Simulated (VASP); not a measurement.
# CaB6 with LDA: from relaxation to properties, part 2 of 5

How well does LDA reproduce what experiment finds for CaB6? The cell is relaxed first, and properties follow on it. Left out of this account: 1 further run (relaxation: it shows nothing beyond the runs told). The start is a cell from a database of measured crystal structures.

VASP 6.6.1, plane waves and PAW; the level of theory is named at each step.

So far. Step 2 (Full relaxation (LDA)): It ends with forces under 0.001 eV/Å and a pressure of -0.01 GPa. The volume lies -3.9 % from that of the database's start, which holds the thermal and zero-point expansion of its experiment. LDA is known to overbind. The relaxed cell has a = 4.091 Å (conventional setting).

The database entry behind the starting cell differs from later determinations by our own check (0.1 to 0.3 % short, old inner coordinate), so it need not match the best structure at ambient conditions.

### Step 3. Second relaxation

Level of this step: LDA; plane waves and PAW (Ca_sv, B) (VASP).

A relaxation keeps the plane waves of the cell it began with, so it is repeated from the new cell, on a basis made for it.

INCAR

```
SYSTEM = CaB6
PREC = Accurate
ENCUT = 420
EDIFF = 1E-06
NELM = 100
ISMEAR = 0
SIGMA = 0.05
LREAL = .FALSE.
ALGO = Normal
GGA = CA
NBANDS = 21
LORBIT = 11
LWAVE = .FALSE.
LCHARG = .FALSE.
KPAR = 4
IBRION = 2
NSW = 60
ISIF = 3
EDIFFG = -0.01
```

POSCAR

```
CaB6
1.0
    4.0910561408      0.0000000000      0.0000000000
    0.0000000000      4.0910561408      0.0000000000
    0.0000000000      0.0000000000      4.0910561408
Ca B
1 6
Direct
    0.5000000000      0.5000000000      0.5000000000
    0.0000000000      0.0000000000      0.2984484080
    0.0000000000      0.0000000000      0.7015515920
    0.2984484080      0.0000000000      0.0000000000
    0.7015515920      0.0000000000      0.0000000000
    0.0000000000      0.2984484080      0.0000000000
    0.0000000000      0.7015515920      0.0000000000
```

KPOINTS

```
Automatic mesh
0
Gamma
6 6 6
0 0 0
```

The projector-augmented-wave data sets are Ca_sv and B (LDA family, release 64).

Command:

```sh
> mpirun -np 4 vasp_std
```

What it wrote:

```text
[... set-up lines as in an earlier step ...]
 entering main loop
       N       E                     dE             d eps       ncg     rms          rms(c)
DAV:   1     0.126869708996E+03    0.12687E+03   -0.12155E+04   840   0.107E+03
DAV:   2    -0.483700294988E+02   -0.17524E+03   -0.16915E+03  1050   0.278E+02
DAV:   3    -0.558518450122E+02   -0.74818E+01   -0.74538E+01  1435   0.519E+01
DAV:   4    -0.559747830701E+02   -0.12294E+00   -0.12276E+00  1187   0.554E+00
DAV:   5    -0.559785962961E+02   -0.38132E-02   -0.38128E-02  1260   0.783E-01    0.102E+01
DAV:   6    -0.507266063850E+02    0.52520E+01   -0.73281E+00  1081   0.147E+01    0.496E+00
DAV:   7    -0.498665707902E+02    0.86004E+00   -0.55562E+00  1178   0.104E+01    0.137E+00
DAV:   8    -0.498982661952E+02   -0.31695E-01   -0.11623E+00  1101   0.618E+00    0.957E-01
DAV:   9    -0.498421436154E+02    0.56123E-01   -0.14457E-01  1093   0.205E+00    0.216E-01
DAV:  10    -0.498404776428E+02    0.16660E-02   -0.28151E-02  1220   0.824E-01    0.120E-01
DAV:  11    -0.498405702851E+02   -0.92642E-04   -0.17925E-03  1059   0.254E-01    0.571E-02
DAV:  12    -0.498405950776E+02   -0.24792E-04   -0.11203E-04  1192   0.574E-02    0.340E-02
DAV:  13    -0.498405422318E+02    0.52846E-04   -0.21390E-04  1110   0.798E-02    0.286E-03
DAV:  14    -0.498405432367E+02   -0.10049E-05   -0.11275E-05  1062   0.214E-02    0.207E-03
DAV:  15    -0.498405432461E+02   -0.94199E-08   -0.20477E-07   638   0.250E-03
   1 F= -.49840543E+02 E0= -.49840414E+02  d E =-.498405E+02
 curvature:   0.00 expect dE= 0.000E+00 dE for cont linesearch  0.000E+00
 trial: gam= 0.00000 g(F)=  0.615E-07 g(S)=  0.330E-07 ort = 0.000E+00 (trialstep = 0.100E+01)
 search vector abs. value=  0.946E-07
 reached required accuracy - stopping structural energy minimisation
```

Elapsed: 4.8 s, on 4 MPI ranks of Intel Xeon Platinum 8488C (Sapphire Rapids), shared host; peak memory 0.55 GiB.

From OUTCAR (step 3):

```text
  LATTYP: Found a simple cubic cell.
 ALAT       =     4.0910561408

The static configuration has the point symmetry O_h .

 Found     20 irreducible k-points:

   ENCUT  =  420.0 eV  30.87 Ry    5.56 a.u.   6.84  6.84  6.84*2*pi/ulx,y,z

   NELECT =      28.0000    total number of electrons

 E-fermi :   4.8946

 k-point     1 :       0.0000    0.0000    0.0000
  band No.  band energies     occupation
    ...
     10      -0.3508      2.00000
     11      -0.3508      2.00000
     12       4.5274      2.00000
     13       4.5274      2.00000
     14       4.5274      2.00000
     15       7.7408      0.00000
     16       7.7408      0.00000
     17       7.7408      0.00000
     18       8.2175      0.00000
     19       8.2175      0.00000
    ...

 k-point     2 :       0.1667    0.0000    0.0000
  band No.  band energies     occupation
    ...
     10      -0.2526      2.00000
     11       0.7413      2.00000
     12       3.8281      2.00000
     13       3.8281      2.00000
     14       4.6200      2.00000
     15       6.3219      0.00000
     16       8.4133      0.00000
     17       8.4133      0.00000
     18       8.4206      0.00000
     19       9.4473      0.00000
    ...

  Total        0.0012642      0.0012642      0.0012642      0.0000000     -0.0000000      0.0000000
  in kB        0.0295810      0.0295810      0.0295810      0.0000000     -0.0000000      0.0000000
  external PRESSURE =       0.0295810 kB  Pullay stress =       0.0000000 kB

  energy-cutoff  :      420.00
  volume of cell :       68.47
      direct lattice vectors                 reciprocal lattice vectors
     4.091056141  0.000000000  0.000000000     0.244435658  0.000000000  0.000000000
     0.000000000  4.091056141  0.000000000     0.000000000  0.244435658  0.000000000
     0.000000000  0.000000000  4.091056141     0.000000000  0.000000000  0.244435658

 POSITION                                       TOTAL-FORCE (eV/Angst)
 -----------------------------------------------------------------------------------
      2.04553      2.04553      2.04553         0.000000      0.000000      0.000000
      0.00000      0.00000      1.22097        -0.000000      0.000000     -0.000461
      0.00000      0.00000      2.87009         0.000000     -0.000000      0.000461
      1.22097      0.00000      0.00000        -0.000461      0.000000     -0.000000
      2.87009      0.00000      0.00000         0.000461     -0.000000      0.000000
      0.00000      1.22097      0.00000        -0.000000     -0.000461     -0.000000
      0.00000      2.87009      0.00000         0.000000      0.000461     -0.000000
 -----------------------------------------------------------------------------------
    total drift:                                0.000000      0.000000      0.000000

  FREE ENERGIE OF THE ION-ELECTRON SYSTEM (eV)
  ---------------------------------------------------
  free  energy   TOTEN  =       -49.8405432461 eV

  energy  without entropy=      -49.8402840312  energy(sigma->0) =      -49.84041364

 total charge
# of ion       s       p       d       tot
------------------------------------------
    1        2.014   5.835   0.237   8.085
    2        0.704   1.414   0.000   2.119
    3        0.704   1.414   0.000   2.119
    4        0.704   1.414   0.000   2.119
    5        0.704   1.414   0.000   2.119
    6        0.704   1.414   0.000   2.119
    7        0.704   1.414   0.000   2.119
--------------------------------------------------
tot          6.240  14.319   0.237  20.797

[... 5 parts as in an earlier step ...]

[... 6 further parts left out ...]
```

CONTCAR:

```
CaB6
   1.00000000000000
     4.0910561408000001    0.0000000000000000    0.0000000000000000
     0.0000000000000000    4.0910561408000001    0.0000000000000000
     0.0000000000000000    0.0000000000000000    4.0910561408000001
  Ca              B
     1     6
Direct
     0.5000000000000000    0.5000000000000000    0.5000000000000000
     0.0000000000000000    0.0000000000000000    0.2984484079999987
     0.0000000000000000    0.0000000000000000    0.7015515920000013
     0.2984484079999987    0.0000000000000000    0.0000000000000000
     0.7015515920000013    0.0000000000000000    0.0000000000000000
     0.0000000000000000    0.2984484079999987    0.0000000000000000
     0.0000000000000000    0.7015515920000013    0.0000000000000000
```

This mesh shows a gap, but another run on the same cell finds none, so it misses the points where the bands meet.

Little changed from the start: no atom moved by 0.005 Å and no cell edge by 0.1 %.

This step gave:

* pressure: 0.002958 GPa
* SCF cycles over all ionic steps: 15

It ends with forces under 0.001 eV/Å and a pressure of 0.00 GPa. The volume moved by under 0.01 %: the run met its threshold at the first step.

### Step 4. Single point with fields (LDA)

The relaxed cell gets a fresh self-consistent run, on a basis set for its own volume, to fix the density and to check the remaining stress.

INCAR: that of step 3 with these lines changed.

```diff
@@ -13,7 +13,5 @@
 LWAVE = .FALSE.
-LCHARG = .FALSE.
-KPAR = 4
-IBRION = 2
-NSW = 60
-ISIF = 3
-EDIFFG = -0.01
+LCHARG = .TRUE.
+ISIF = 2
+LELF = .TRUE.
+LVHAR = .TRUE.
```

POSCAR is that of step 3.

KPOINTS is that of step 3.

Command:

```sh
> mpirun -np 4 vasp_std
```

What it wrote:

```text
[banner, memory and clock lines left out]
running    4 mpi-ranks, on    1 nodes
 distrk:  each k-point on    4 cores,    1 groups
 distr:  one band on    1 cores,    4 groups

 POSCAR found type information on POSCAR CaB
 POSCAR found :  2 types and       7 ions
 LDA part: xc-table for (Slater(with rela. corr.)+CA(PZ))
 , standard interpolation
|                                                                             |
|           W    W    AA    RRRRR   N    N  II  N    N   GGGG   !!!           |
|           W    W   A  A   R    R  NN   N  II  NN   N  G    G  !!!           |
|           W    W  A    A  R    R  N N  N  II  N N  N  G       !!!           |
|           W WW W  AAAAAA  RRRRR   N  N N  II  N  N N  G  GGG   !            |
|           WW  WW  A    A  R   R   N   NN  II  N   NN  G    G                |
|           W    W  A    A  R    R  N    N  II  N    N   GGGG   !!!           |
|                                                                             |
|     The number of bands has been changed from the values supplied in        |
|     The orbitals not found in the WAVECAR file will be initialized with     |
|     random numbers, which is usually adequate. For correlated               |
|     calculations, however, you should redo the groundstate calculation.     |
|     I found NBANDS = 21. Now, NBANDS = 24.                                  |
|                                                                             |

 POSCAR, INCAR and KPOINTS ok, starting setup
 FFT: planning ... GRIDC
 FFT: planning ... GRID_SOFT
 FFT: planning ... GRID
 WAVECAR not read
 entering main loop
       N       E                     dE             d eps       ncg     rms          rms(c)
DAV:   1     0.116209112565E+03    0.11621E+03   -0.11497E+04   960   0.924E+02
DAV:   2    -0.487820393397E+02   -0.16499E+03   -0.15874E+03  1256   0.250E+02
DAV:   3    -0.558626203977E+02   -0.70806E+01   -0.70505E+01  1632   0.462E+01
DAV:   4    -0.559756987998E+02   -0.11308E+00   -0.11295E+00  1304   0.470E+00
DAV:   5    -0.559785760871E+02   -0.28773E-02   -0.28771E-02  1416   0.642E-01    0.102E+01
DAV:   6    -0.507400602461E+02    0.52385E+01   -0.60460E+00  1144   0.129E+01    0.494E+00
DAV:   7    -0.498706805601E+02    0.86938E+00   -0.45025E+00  1160   0.898E+00    0.137E+00
DAV:   8    -0.498946436288E+02   -0.23963E-01   -0.91532E-01  1120   0.520E+00    0.932E-01
DAV:   9    -0.498417994725E+02    0.52844E-01   -0.11007E-01  1176   0.173E+00    0.200E-01
DAV:  10    -0.498408048755E+02    0.99460E-03   -0.25407E-02  1264   0.743E-01    0.130E-01
DAV:  11    -0.498405510061E+02    0.25387E-03   -0.37169E-03  1088   0.320E-01    0.418E-02
DAV:  12    -0.498405830121E+02   -0.32006E-04   -0.11353E-04  1176   0.594E-02    0.262E-02
DAV:  13    -0.498405426356E+02    0.40376E-04   -0.13427E-04  1160   0.596E-02    0.348E-03
DAV:  14    -0.498405433513E+02   -0.71563E-06   -0.80898E-06  1216   0.158E-02
   1 F= -.49840543E+02 E0= -.49840414E+02  d E =-.259264E-03
```

The job ended after 5.6 s (4 MPI ranks; peak memory 0.43 GiB; 19 s of CPU time).

From OUTCAR (step 4):

```text
The static configuration has the point symmetry O_h .

 Found     20 irreducible k-points:

   k-points           NKPTS =     20   k-points in BZ     NKDIM =     20   number of bands    NBANDS=     24

   NELECT =      28.0000    total number of electrons

 E-fermi :   4.8945

 k-point     1 :       0.0000    0.0000    0.0000
  band No.  band energies     occupation
    ...
     10      -0.3509      2.00000
     11      -0.3509      2.00000
     12       4.5273      2.00000
     13       4.5273      2.00000
     14       4.5273      2.00000
     15       7.7407      0.00000
     16       7.7407      0.00000
     17       7.7407      0.00000
     18       8.2175      0.00000
     19       8.2175      0.00000
    ...

 k-point     2 :       0.1667    0.0000    0.0000
  band No.  band energies     occupation
    ...
     10      -0.2527      2.00000
     11       0.7412      2.00000
     12       3.8280      2.00000
     13       3.8280      2.00000
     14       4.6199      2.00000
     15       6.3219      0.00000
     16       8.4133      0.00000
     17       8.4133      0.00000
     18       8.4206      0.00000
     19       9.4473      0.00000
    ...

  Total        0.0021091      0.0021091      0.0021091     -0.0000000      0.0000000      0.0000000
  in kB        0.0493522      0.0493522      0.0493522     -0.0000000      0.0000000      0.0000000
  external PRESSURE =       0.0493522 kB  Pullay stress =       0.0000000 kB

 POSITION                                       TOTAL-FORCE (eV/Angst)
 -----------------------------------------------------------------------------------
      2.04553      2.04553      2.04553        -0.000000     -0.000000      0.000000
      0.00000      0.00000      1.22097        -0.000000     -0.000000     -0.000860
      0.00000      0.00000      2.87009        -0.000000     -0.000000      0.000860
      1.22097      0.00000      0.00000        -0.000860     -0.000000      0.000000
      2.87009      0.00000      0.00000         0.000860     -0.000000      0.000000
      0.00000      1.22097      0.00000        -0.000000     -0.000860      0.000000
      0.00000      2.87009      0.00000        -0.000000      0.000860      0.000000
 -----------------------------------------------------------------------------------
    total drift:                                0.000000      0.000000      0.000000

  FREE ENERGIE OF THE ION-ELECTRON SYSTEM (eV)
  ---------------------------------------------------
  free  energy   TOTEN  =       -49.8405433513 eV

  energy  without entropy=      -49.8402840872  energy(sigma->0) =      -49.84041372

[... 8 parts as in an earlier step ...]

[... 5 further parts left out ...]
```

This step gave:

| Item | Value |
| --- | --- |
| SCF cycles | 14 |
| bands | 24 |
| Fermi energy | 4.894 eV |
| pressure | 0.004935 GPa |

Valence electrons inside each PAW sphere by angular momentum. Sphere charges, by row:

| atom | s (e) | p (e) | d (e) | tot (e) |
| --- | --- | --- | --- | --- |
| Ca1 | 2.014 | 5.835 | 0.237 | 8.085 |
| B2 | 0.704 | 1.414 | 0 | 2.119 |
| B3 | 0.704 | 1.414 | 0 | 2.119 |
| B4 | 0.704 | 1.414 | 0 | 2.119 |
| B5 | 0.704 | 1.414 | 0 | 2.119 |
| B6 | 0.704 | 1.414 | 0 | 2.119 |
| B7 | 0.704 | 1.414 | 0 | 2.119 |

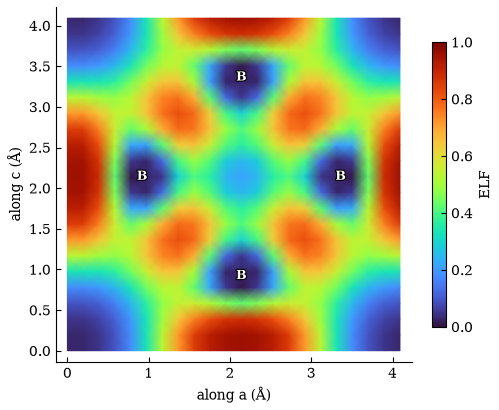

ELF in the ac plane at fractional y = 0.000, with atoms of B within 0.2 Å of it. It is the smooth field of the valence electrons, not physical close to the nuclei. The map starts off the cell's origin, so that atoms lie inside it.

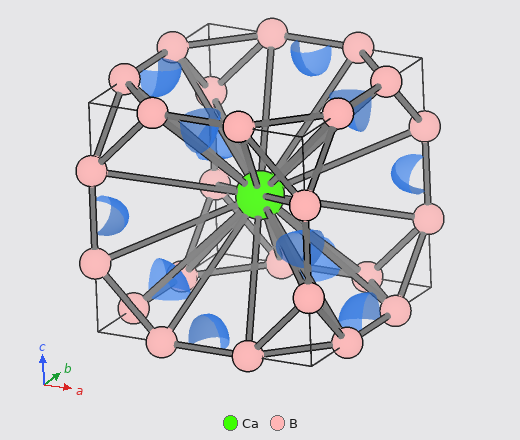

Surface of ELF = 0.85.

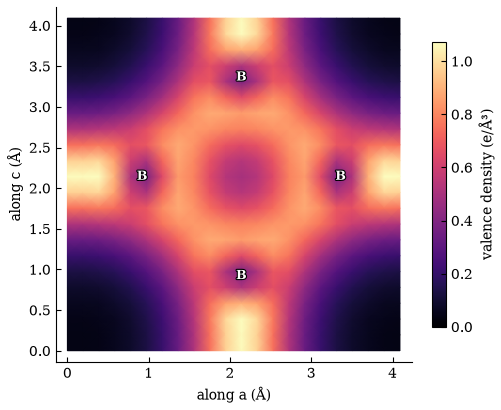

Valence density in the ac plane at fractional y = 0.000, with atoms of B within 0.2 Å of it. It is the smooth field of the valence electrons, not physical close to the nuclei. The map starts off the cell's origin, so that atoms lie inside it.

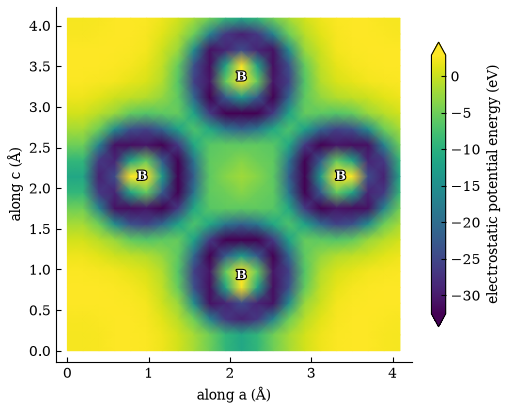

Electrostatic potential energy in the ac plane at fractional y = 0.000, with atoms of B within 0.2 Å of it. With pseudopotentials it is smooth inside the atoms' cores, unlike the true potential. The map starts off the cell's origin, so that atoms lie inside it.

In this run the pressure is 0.00 GPa, small enough to go on.

(Continued in part 3 of 5.)

[Lines on the potential files, build, host, timing and source positions are cut from VASP's logs without a mark.]

[Logs are printed without paths, hosts, clocks, repeated set-up lines and the standing remarks that a program may print on its own settings, such as how far it seeks lower states.]

[Hosts, paths, dates, database ids (printed as entryN), source tags and the programs' standing remarks are cut or masked in the printed files.]

[A measured line is paired with the nearest computed mode of its activity, which favours agreement.]

[In band tables of VASP the shares of atoms and orbitals are scaled to a sum of 1 inside the atoms' spheres.]
